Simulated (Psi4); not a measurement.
# Energy and gradient calculation of AlCl

System: AlCl (aluminium monochloride), SMILES [Al][Cl].
Method: wB97X-D/def2-SVP, RKS (Psi4 1.11).

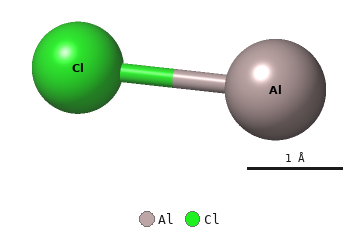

*The structure (ball-and-stick view, seen at a tilt). Sticks mark near contacts.*

Bond lengths as drawn: Al–Cl 2.13 Å.

### Input (input.inp)
```
memory 1600 MB

molecule system {
  0 1
  Al     0.000000     0.000000     0.000000
  Cl     0.000000     0.000000     2.130113
  units angstrom
  symmetry c1
}

set basis def2-SVP
set scf_type df
set damping_percentage 30

result, w = gradient('wb97x-d', return_wfn=True)
```

Run on 1 thread of INTEL XEON PLATINUM @ 2.30GHz (Emerald Rapids), 24 GiB of memory available, shared host.

Launch command:
```bash
psi4 -i input.inp -o input.out -n 1
```

### The program's output
```
Psi4 1.11 release

gradient() will perform analytic gradient computation.

   => Loading Basis Set <=

    Name: DEF2-SVP
    Role: ORBITAL
    Keyword: BASIS

   => WB97X-D: Empirical Dispersion <=

    Chai and Head-Gordon Dispersion Correction

        s6 =       1.000000

         ---------------------------------------------------------
                                   SCF
                              RKS Reference
                        1 Threads,   1525 MiB Core
         ---------------------------------------------------------

  ==> Geometry <==

    Molecular point group: c1
    Full point group: C_inf_v

    Geometry (in Angstrom), charge = 0, multiplicity = 1:

       Center              X                  Y                   Z               Mass
    ------------   -----------------  -----------------  -----------------  -----------------
         AL           0.000000000000     0.000000000000    -1.202375097812    26.981538530000
         CL           0.000000000000     0.000000000000     0.927737902188    34.968852682000

  Running in c1 symmetry.

  Rotational constants: A = ************  B =      0.24394  C =      0.24394 [cm^-1]
  Rotational constants: A = ************  B =   7313.20712  C =   7313.20712 [MHz]
  Nuclear repulsion =   54.902328448335837

  Charge       = 0
  Multiplicity = 1
  Electrons    = 30
  Nalpha       = 15
  Nbeta        = 15

  ==> Algorithm <==

  SCF Algorithm Type is DF.
  DIIS enabled.
  MOM disabled.
  Fractional occupation disabled.
  Guess Type is SAD.
  Energy threshold   = 1.00e-08
  Density threshold  = 1.00e-08
  Integral threshold = 1.00e-12

  ==> Primary Basis <==

  Basis Set: DEF2-SVP
    Blend: DEF2-SVP
    Number of shells: 16
    Number of basis functions: 36
    Number of Cartesian functions: 38
    Spherical Harmonics?: true
    Max angular momentum: 2

  ==> DFT Potential <==

   => LibXC <=

    Version 7.1.2

   => Composite Functional: WB97X-D <=

    wB97X-D Hyb-GGA Exchange-Correlation Functional

    Deriv               =              1
    GGA                 =           TRUE
    Meta                =          FALSE

    Exchange Hybrid     =           TRUE
    MP2 Hybrid          =          FALSE

   => Exchange-Correlation Functionals <=

    1.0000   wB97X-D range-separated functional

   => Exact (HF) Exchange <=

    0.7780            HF,LR [omega = 0.2000]
    0.2220               HF

   => LibXC Density Thresholds  <==

    XC_HYB_GGA_XC_WB97X_D:  1.00E-14

   => Molecular Quadrature <=

    Radial Scheme          =       TREUTLER
    Pruning Scheme         =           NONE
    Nuclear Scheme         =       TREUTLER

    Blocking Scheme        =         OCTREE
    BS radius alpha        =              1
    Pruning alpha          =              1
    Radial Points          =             75
    Spherical Points       =            302
    Total Points           =          42653
    Total Blocks           =            399
    Max Points             =            256
    Max Functions          =             35
    Weights Tolerance      =       1.00E-15

   => Loading Basis Set <=

    Name: (DEF2-SVP AUX)
    Role: JKFIT
    Keyword: DF_BASIS_SCF

  ==> Integral Setup <==

  DFHelper Memory: AOs need 0.008 GiB; user supplied 1.080 GiB.
  SCF_SUBTYPE=INCORE selected. In-core MEM_DF algorithm will be used.
  Using in-core AOs.

  ==> MemDFJK: Density-Fitted J/K Matrices <==

    J tasked:                   Yes
    K tasked:                   Yes
    wK tasked:                  Yes
    Omega:                2.000E-01
    Memory [MiB]:              1106
    Algorithm:                 Core
    Schwarz Cutoff:           1E-12
    Mask sparsity (%):       0.7716
    Fitting Condition:        1E-10

   => Auxiliary Basis Set <=

  Basis Set: (DEF2-SVP AUX)
    Blend: DEF2-UNIVERSAL-JKFIT
    Number of shells: 76
    Number of basis functions: 256
    Number of Cartesian functions: 310
    Spherical Harmonics?: true
    Max angular momentum: 4

  Cached 100.0% of DFT collocation blocks in 0.037 [GiB].

  Minimum eigenvalue in the overlap matrix is 3.9926521570E-02.
  Reciprocal condition number of the overlap matrix is 1.3054327851E-02.
    Using symmetric orthogonalization.

  ==> Pre-Iterations <==

  SCF Guess: Superposition of Atomic Densities via on-the-fly atomic UHF (no occupation information).

   -------------------------
    Irrep   Nso     Nmo
   -------------------------
     A         36      36
   -------------------------
    Total      36      36
   -------------------------

  ==> Iterations <==

                           Total Energy        Delta E     RMS |[F,P]|

   @DF-RKS iter SAD:  -701.96842422407440   -7.01968e+02   0.00000e+00
   @DF-RKS iter   1:  -702.42582165966633   -4.57397e-01   5.64079e-03 ADIIS/DIIS
   @DF-RKS iter   2:  -702.43733310332561   -1.15114e-02   3.82589e-03 ADIIS/DIIS/DAMP=30%
   @DF-RKS iter   3:  -702.23430797865365    2.03025e-01   5.03953e-04 ADIIS/DIIS/DAMP=30%
   @DF-RKS iter   4:  -702.41625921695788   -1.81951e-01   6.67419e-04 ADIIS/DIIS/DAMP=30%
   @DF-RKS iter   5:  -702.42035266128698   -4.09344e-03   2.97049e-04 ADIIS/DIIS/DAMP=30%
   @DF-RKS iter   6:  -702.43104732483823   -1.06947e-02   1.26359e-04 ADIIS/DIIS/DAMP=30%
   @DF-RKS iter   7:  -702.44099733067378   -9.95001e-03   7.35270e-05 DIIS/DAMP=30%
   @DF-RKS iter   8:  -702.44346503727297   -2.46771e-03   3.54400e-05 DIIS/DAMP=30%
   @DF-RKS iter   9:  -702.44486515285371   -1.40012e-03   1.32111e-05 DIIS/DAMP=30%
   @DF-RKS iter  10:  -702.44605123344184   -1.18608e-03   6.90353e-06 DIIS/DAMP=30%
   @DF-RKS iter  11:  -702.44644783533590   -3.96602e-04   3.83860e-06 DIIS/DAMP=30%
   @DF-RKS iter  12:  -702.44658581862700   -1.37983e-04   1.91371e-06 DIIS/DAMP=30%
   @DF-RKS iter  13:  -702.44663872735987   -5.29087e-05   4.84453e-07 DIIS/DAMP=30%
   @DF-RKS iter  14:  -702.44672067775309   -8.19504e-05   2.59136e-07 DIIS/DAMP=30%
   @DF-RKS iter  15:  -702.44674225682229   -2.15791e-05   1.53746e-07 DIIS/DAMP=30%
   @DF-RKS iter  16:  -702.44674800500729   -5.74819e-06   8.02055e-08 DIIS/DAMP=30%
   @DF-RKS iter  17:  -702.44675119929013   -3.19428e-06   4.39693e-08 DIIS/DAMP=30%
   @DF-RKS iter  18:  -702.44675266170987   -1.46242e-06   2.28274e-08 DIIS/DAMP=30%
   @DF-RKS iter  19:  -702.44675293679722   -2.75087e-07   2.55164e-09 DIIS/DAMP=30%
   @DF-RKS iter  20:  -702.44675467226944   -1.73547e-06   9.38476e-09 DIIS/DAMP=30%
   @DF-RKS iter  21:  -702.44675447165309    2.00616e-07   8.39003e-09 DIIS/DAMP=30%
   @DF-RKS iter  22:  -702.44675437473427    9.69188e-08   6.44424e-09 DIIS/DAMP=30%
   @DF-RKS iter  23:  -702.44675431703070    5.77036e-08   3.84752e-09 DIIS/DAMP=30%
   @DF-RKS iter  24:  -702.44675436302418   -4.59935e-08   2.18587e-09 DIIS/DAMP=30%
   @DF-RKS iter  25:  -702.44675438109209   -1.80679e-08   6.66133e-10 DIIS/DAMP=30%
   @DF-RKS iter  26:  -702.44675445093026   -6.98382e-08   2.36303e-10 DIIS/DAMP=30%
   @DF-RKS iter  27:  -702.44675447895065   -2.80204e-08   6.18895e-11 DIIS/DAMP=30%
   @DF-RKS iter  28:  -702.44675449339150   -1.44408e-08   2.44427e-11 DIIS/DAMP=30%
   @DF-RKS iter  29:  -702.44675449545582   -2.06433e-09   1.17608e-11 DIIS/DAMP=30%
  Energy and wave function converged.

  ==> Post-Iterations <==

   Electrons on quadrature grid:
      Ntotal   =   29.9999964995 ; deviation = -3.501e-06

    Orbital Energies [Eh]
    ---------------------

    Doubly Occupied:

       1A   -101.652075     2A    -56.206677     3A     -9.560911
       4A     -7.309894     5A     -7.307383     6A     -7.307383
       7A     -4.276085     8A     -2.817992     9A     -2.817992
      10A     -2.814126    11A     -0.894018    12A     -0.486602
      13A     -0.405116    14A     -0.405116    15A     -0.318956

    Virtual:

      16A      0.004794    17A      0.004794    18A      0.096127
      19A      0.165781    20A      0.374268    21A      0.374268
      22A      0.378425    23A      0.484182    24A      0.484182
      25A      0.498182    26A      0.498192    27A      0.580312
      28A      0.707873    29A      0.881106    30A      0.881135
      31A      0.922811    32A      0.922811    33A      1.007750
      34A      1.060791    35A      1.060791    36A      1.396874

    Final Occupation by Irrep:
              A
    DOCC [    15 ]
    NA   [    15 ]
    NB   [    15 ]

  @DF-RKS Final Energy:  -702.44675449545582

   => Energetics <=

    Nuclear Repulsion Energy =             54.9023284483358367
    One-Electron Energy =               -1082.0038953193061388
    Two-Electron Energy =                 358.8385136683420455
    DFT Exchange-Correlation Energy =     -34.1836728253121933
    Empirical Dispersion Energy =          -0.0000284675153104
    VV10 Nonlocal Energy =                  0.0000000000000000
    Total Energy =                       -702.4467544954558207

Computation Completed

Properties will be evaluated at   0.000000,   0.000000,   0.000000 [a0]

Properties computed using the SCF density matrix

 Multipole Moments:

 ------------------------------------------------------------------------------------
     Multipole            Electronic (a.u.)      Nuclear  (a.u.)        Total (a.u.)
 ------------------------------------------------------------------------------------

 L = 1.  Multiply by 2.5417464519 to convert [e a0] to [Debye]
 Dipole X            :         -0.0000000            0.0000000           -0.0000000
 Dipole Y            :          0.0000000            0.0000000            0.0000000
 Dipole Z            :         -0.7300802            0.2658241           -0.4642560
 Magnitude           :                                                    0.4642560

 ------------------------------------------------------------------------------------

	total time  =          2 seconds =       0.03 minutes

         ------------------------------------------------------------
                                   SCF GRAD
         ------------------------------------------------------------

  ==> Geometry <==

    Molecular point group: c1
    Full point group: C_inf_v

    Geometry (in Angstrom), charge = 0, multiplicity = 1:

       Center              X                  Y                   Z               Mass
    ------------   -----------------  -----------------  -----------------  -----------------
         AL           0.000000000000     0.000000000000    -1.202375097812    26.981538530000
         CL           0.000000000000     0.000000000000     0.927737902188    34.968852682000

  Nuclear repulsion =   54.902328448335837

  ==> Basis Set <==

  Basis Set: DEF2-SVP
    Blend: DEF2-SVP
    Number of shells: 16
    Number of basis functions: 36
    Number of Cartesian functions: 38
    Spherical Harmonics?: true
    Max angular momentum: 2

  ==> DFJKGrad: Density-Fitted SCF Gradients <==

    Gradient:                    1
    J tasked:                  Yes
    K tasked:                  Yes
    wK tasked:                 Yes
    Omega:               2.000E-01
    Integrals threads:           1
    Memory [MiB]:             1144
    Schwarz Cutoff:          1E-12
    Fitting Condition:       1E-10

   => Auxiliary Basis Set <=

  Basis Set: (DEF2-SVP AUX)
    Blend: DEF2-UNIVERSAL-JKFIT
    Number of shells: 76
    Number of basis functions: 256
    Number of Cartesian functions: 310
    Spherical Harmonics?: true
    Max angular momentum: 4

  ==> DFT Potential <==

   => LibXC <=

    Version 7.1.2

   => Composite Functional: WB97X-D <=

    wB97X-D Hyb-GGA Exchange-Correlation Functional

    Deriv               =              1
    GGA                 =           TRUE
    Meta                =          FALSE

    Exchange Hybrid     =           TRUE
    MP2 Hybrid          =          FALSE

   => Exchange-Correlation Functionals <=

    1.0000   wB97X-D range-separated functional

   => Exact (HF) Exchange <=

    0.7780            HF,LR [omega = 0.2000]
    0.2220               HF

   => LibXC Density Thresholds  <==

    XC_HYB_GGA_XC_WB97X_D:  1.00E-14

   => Molecular Quadrature <=

    Radial Scheme          =       TREUTLER
    Pruning Scheme         =           NONE
    Nuclear Scheme         =       TREUTLER

    Blocking Scheme        =         OCTREE
    BS radius alpha        =              1
    Pruning alpha          =              1
    Radial Points          =             75
    Spherical Points       =            302
    Total Points           =          42653
    Total Blocks           =            399
    Max Points             =            256
    Max Functions          =             35
    Weights Tolerance      =       1.00E-15

  -Total Gradient:
     Atom            X                  Y                   Z
    ------   -----------------  -----------------  -----------------
       1        0.000000000000     0.000000000000     0.004229440005
       2       -0.000000000000     0.000000000000    -0.003875973538

	total time  =          0 seconds =       0.00 minutes

    Psi4 run time: 0:00:02.08
```

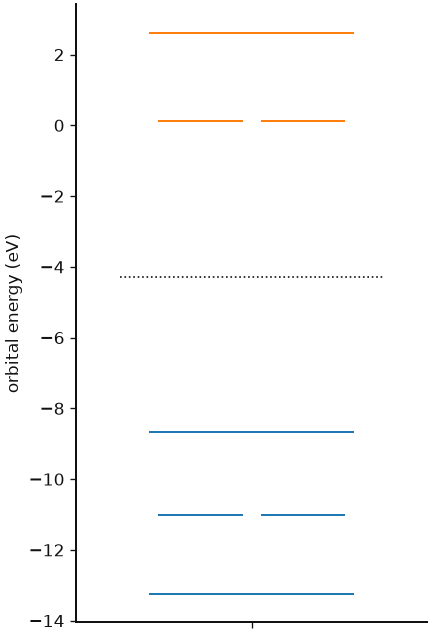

*Orbital energies near the frontier; the dotted line parts filled from empty levels, and levels within 0.02 eV of each other stand side by side.*

Highest filled −8.68 eV, lowest empty 0.13 eV, 8.81 eV apart.

### Summary

| quantity | value |
| --- | --- |
| outcome | converged |
| total energy | −702.446754 hartree |
| dispersion energy | −0.000028 hartree |
| basis functions | 36 |
| largest force | 0.217 eV/Å |
| HOMO | −8.68 eV |
| LUMO | 0.13 eV |
| dipole moment | 1.18 D |
| wall time | 2.9 s |
| peak memory | 0.24 GiB |
